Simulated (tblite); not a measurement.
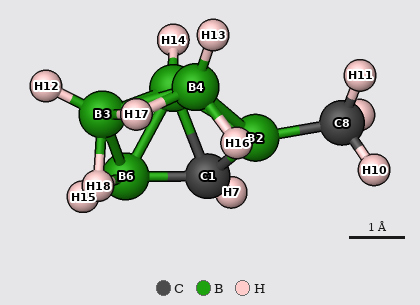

Figure 1. The starting structure (ball-and-stick view, seen at a tilt; atoms are numbered from 1 in the order of the input).

Run report: C2H11B5, geometry relaxation

C2H11B5 (nido-2-CB5H9 (Me for H, site a on B)), computed with GFN2-xTB geometry optimisation, gas phase (tblite 0.8.0).

### The input
```
{"job": {"xc": "GFN2-xTB", "basis": "xTB", "kind": "relax"}, "charge": 0, "multiplicity": 1}
C     -0.523100    -1.191700    -0.351700
B     -0.801400     0.055300     0.458700
B      1.415900     0.383100    -1.311900
B      0.463800     1.269800     0.036700
B      0.971400    -0.408700     0.184800
B      0.518300    -1.162400    -1.435100
H     -0.903900    -2.142400    -0.006500
C     -1.724700     0.157000     1.765200
H     -1.706900    -0.771300     2.342400
H     -2.778600     0.325500     1.499300
H     -1.440000     0.957600     2.428300
H      2.484500     0.594400    -1.721100
H      0.802900     2.160300     0.732500
H      1.675000    -0.905400     0.973700
H      0.923300    -2.084300    -2.018200
H     -0.797800     1.260500    -0.183000
H      0.817200     1.568500    -1.187200
H      0.595400    -0.059500    -2.218400
```

The first line tells a small driver script what to run in tblite; the rest is the geometry in Å.

Machine: 1 CPU thread, shared host.

Run as:
```bash
OMP_NUM_THREADS=1 python <driver script> task.json out
```

### Log
```
step      E/eV     max force
  0    -434.91930    0.594
  1    -434.92872    0.134
  2    -434.93011    0.082
  3    -434.93084    0.068
  4    -434.93119    0.051
  5    -434.93144    0.033
  6    -434.93157    0.026
  7    -434.93164    0.017
  8    -434.93168    0.018
  9    -434.93171    0.011
 10    -434.93173    0.011
 11    -434.93174    0.007
 12    -434.93175    0.007
 13    -434.93176    0.005
 14    -434.93176    0.004
 15    -434.93176    0.003
```

### Trajectory as extended XYZ (Å, eV, eV/Å), 6 of the 12 frames kept, from step=0 to step=15
```
18
Properties=species:S:1:pos:R:3:forces:R:3 step=0 energy=-434.91930
C    -0.5231   -1.1917   -0.3517   -0.2350   0.1890   0.1380
B    -0.8014    0.0553    0.4587    0.0640  -0.0760   0.1490
B     1.4159    0.3831   -1.3119   -0.3390  -0.1060   0.1020
B     0.4638    1.2698    0.0367    0.0850  -0.0360   0.1670
B     0.9714   -0.4087    0.1848   -0.0400   0.1360  -0.2000
B     0.5183   -1.1624   -1.4351    0.1480   0.1740  -0.0330
H    -0.9039   -2.1424   -0.0065   -0.0160  -0.0990   0.0520
C    -1.7247    0.1570    1.7652   -0.3580  -0.3740  -0.2910
H    -1.7069   -0.7713    2.3424    0.0230   0.1460  -0.0710
H    -2.7786    0.3255    1.4993    0.2340  -0.0330   0.0620
H    -1.4400    0.9576    2.4283    0.1180   0.2300   0.1870
H     2.4845    0.5944   -1.7211    0.2340   0.0470  -0.0830
H     0.8029    2.1603    0.7325   -0.0160  -0.0640  -0.0950
H     1.6750   -0.9054    0.9737    0.0240  -0.0310   0.0860
H     0.9233   -2.0843   -2.0182    0.0750  -0.1880  -0.1120
H    -0.7978    1.2605   -0.1830   -0.0290   0.0150  -0.0840
H     0.8172    1.5685   -1.1872   -0.0040   0.0180  -0.0130
H     0.5954   -0.0595   -2.2184    0.0330   0.0520   0.0390
18
Properties=species:S:1:pos:R:3:forces:R:3 step=2 energy=-434.93011
C    -0.5287   -1.1879   -0.3496   -0.0570   0.0140  -0.0280
B    -0.8002    0.0538    0.4633    0.0150  -0.0110   0.0800
B     1.4093    0.3813   -1.3103    0.0080   0.0340  -0.0310
B     0.4656    1.2683    0.0410    0.0000  -0.0560   0.0580
B     0.9712   -0.4058    0.1807    0.0260   0.0100  -0.0130
B     0.5215   -1.1586   -1.4353    0.0200  -0.0080   0.0220
H    -0.9042   -2.1445   -0.0052    0.0040  -0.0050   0.0170
C    -1.7304    0.1516    1.7606    0.0200   0.0340   0.0300
H    -1.7065   -0.7687    2.3410    0.0010   0.0070  -0.0060
H    -2.7749    0.3248    1.5002   -0.0200  -0.0090  -0.0120
H    -1.4380    0.9606    2.4306    0.0040  -0.0340  -0.0340
H     2.4890    0.5953   -1.7226   -0.0100   0.0000   0.0090
H     0.8027    2.1589    0.7301    0.0140   0.0000  -0.0290
H     1.6748   -0.9057    0.9753   -0.0380   0.0180  -0.0030
H     0.9252   -2.0890   -2.0209    0.0140  -0.0390  -0.0200
H    -0.7984    1.2609   -0.1854    0.0070   0.0040  -0.0500
H     0.8170    1.5690   -1.1875   -0.0090   0.0040   0.0030
H     0.5961   -0.0579   -2.2176    0.0010   0.0390   0.0060
18
Properties=species:S:1:pos:R:3:forces:R:3 step=5 energy=-434.93144
C    -0.5331   -1.1866   -0.3515    0.0200  -0.0140   0.0010
B    -0.7981    0.0522    0.4689    0.0100  -0.0080  -0.0250
B     1.4085    0.3847   -1.3127   -0.0160   0.0270  -0.0090
B     0.4654    1.2637    0.0461   -0.0100   0.0040  -0.0010
B     0.9727   -0.4049    0.1788   -0.0110  -0.0120  -0.0060
B     0.5230   -1.1600   -1.4333   -0.0100  -0.0210   0.0080
H    -0.9039   -2.1446   -0.0038   -0.0050   0.0110  -0.0020
C    -1.7308    0.1524    1.7618   -0.0040  -0.0120  -0.0020
H    -1.7064   -0.7680    2.3408   -0.0050  -0.0080   0.0160
H    -2.7755    0.3238    1.4993    0.0000  -0.0030  -0.0040
H    -1.4370    0.9597    2.4294    0.0030   0.0170   0.0140
H     2.4890    0.5956   -1.7221    0.0040   0.0070   0.0010
H     0.8042    2.1589    0.7274    0.0130   0.0020  -0.0040
H     1.6717   -0.9044    0.9756   -0.0060  -0.0020   0.0080
H     0.9261   -2.0918   -2.0222   -0.0090   0.0160   0.0150
H    -0.7973    1.2610   -0.1901    0.0170  -0.0080  -0.0130
H     0.8163    1.5689   -1.1871    0.0040  -0.0150   0.0030
H     0.5964   -0.0541   -2.2170    0.0050   0.0170   0.0000
18
Properties=species:S:1:pos:R:3:forces:R:3 step=9 energy=-434.93171
C    -0.5325   -1.1878   -0.3514   -0.0040  -0.0010   0.0040
B    -0.7972    0.0513    0.4683   -0.0040   0.0010   0.0070
B     1.4065    0.3880   -1.3143    0.0060  -0.0070   0.0000
B     0.4645    1.2631    0.0471    0.0050  -0.0030  -0.0020
B     0.9720   -0.4061    0.1779    0.0010   0.0000   0.0050
B     0.5230   -1.1611   -1.4321    0.0040   0.0090  -0.0010
H    -0.9049   -2.1444   -0.0034   -0.0060  -0.0080   0.0020
C    -1.7305    0.1518    1.7621    0.0040   0.0020   0.0030
H    -1.7071   -0.7682    2.3426   -0.0010   0.0050   0.0030
H    -2.7752    0.3231    1.4987    0.0050  -0.0020  -0.0010
H    -1.4369    0.9604    2.4298   -0.0050  -0.0060  -0.0060
H     2.4890    0.5967   -1.7216   -0.0080   0.0060   0.0040
H     0.8062    2.1589    0.7263    0.0040  -0.0010   0.0000
H     1.6701   -0.9044    0.9766   -0.0020  -0.0010  -0.0010
H     0.9257   -2.0915   -2.0212    0.0020  -0.0010  -0.0010
H    -0.7953    1.2601   -0.1929   -0.0030   0.0000  -0.0040
H     0.8167    1.5673   -1.1871    0.0020   0.0030  -0.0050
H     0.5971   -0.0510   -2.2170    0.0000   0.0040  -0.0060
18
Properties=species:S:1:pos:R:3:forces:R:3 step=12 energy=-434.93175
C    -0.5326   -1.1882   -0.3509   -0.0020   0.0000  -0.0030
B    -0.7974    0.0511    0.4686    0.0040  -0.0030   0.0000
B     1.4064    0.3878   -1.3145    0.0000  -0.0030   0.0020
B     0.4649    1.2628    0.0470    0.0010  -0.0010  -0.0020
B     0.9717   -0.4063    0.1782    0.0000   0.0010   0.0020
B     0.5232   -1.1605   -1.4319   -0.0040  -0.0050   0.0030
H    -0.9058   -2.1451   -0.0032    0.0010   0.0020  -0.0020
C    -1.7301    0.1517    1.7622   -0.0020   0.0000   0.0010
H    -1.7073   -0.7678    2.3434    0.0020   0.0000   0.0030
H    -2.7746    0.3227    1.4984   -0.0030  -0.0010  -0.0030
H    -1.4373    0.9603    2.4296    0.0010   0.0050   0.0020
H     2.4884    0.5977   -1.7212    0.0020   0.0030   0.0000
H     0.8070    2.1587    0.7260    0.0010  -0.0030  -0.0020
H     1.6698   -0.9046    0.9768    0.0010  -0.0010   0.0000
H     0.9257   -2.0913   -2.0210    0.0000   0.0050   0.0010
H    -0.7952    1.2599   -0.1938   -0.0010  -0.0010   0.0000
H     0.8171    1.5673   -1.1875    0.0000   0.0030   0.0000
H     0.5972   -0.0500   -2.2177   -0.0010   0.0000  -0.0030
18
Properties=species:S:1:pos:R:3:forces:R:3 step=15 energy=-434.93176
C    -0.5328   -1.1884   -0.3509   -0.0010   0.0010   0.0000
B    -0.7971    0.0508    0.4688    0.0000   0.0000   0.0010
B     1.4064    0.3874   -1.3144   -0.0010   0.0020  -0.0020
B     0.4650    1.2626    0.0467   -0.0020   0.0010  -0.0020
B     0.9716   -0.4063    0.1785    0.0000  -0.0020  -0.0010
B     0.5229   -1.1606   -1.4316    0.0000   0.0020  -0.0010
H    -0.9059   -2.1452   -0.0034    0.0000  -0.0010  -0.0010
C    -1.7302    0.1517    1.7624    0.0000   0.0010   0.0000
H    -1.7071   -0.7676    2.3440    0.0010   0.0020   0.0010
H    -2.7746    0.3224    1.4980    0.0000  -0.0020   0.0000
H    -1.4375    0.9607    2.4295   -0.0020   0.0020  -0.0010
H     2.4884    0.5984   -1.7210    0.0010   0.0000   0.0010
H     0.8074    2.1584    0.7257    0.0000  -0.0020  -0.0010
H     1.6697   -0.9048    0.9769    0.0010  -0.0010   0.0000
H     0.9258   -2.0908   -2.0210    0.0010  -0.0010  -0.0020
H    -0.7952    1.2596   -0.1940    0.0010  -0.0020   0.0020
H     0.8171    1.5675   -1.1877   -0.0010   0.0000   0.0020
H     0.5972   -0.0497   -2.2183    0.0010  -0.0010   0.0020
```

### Results in brief

- outcome: converged
- total energy: −434.9318 eV
- peak memory: 0.17 GiB

The GFN2-xTB geometry optimisation behind this (18 atoms in its input) took 0.09 s of wall time on one thread of Arm Neoverse V2. The machine was shared, so the time is rough.
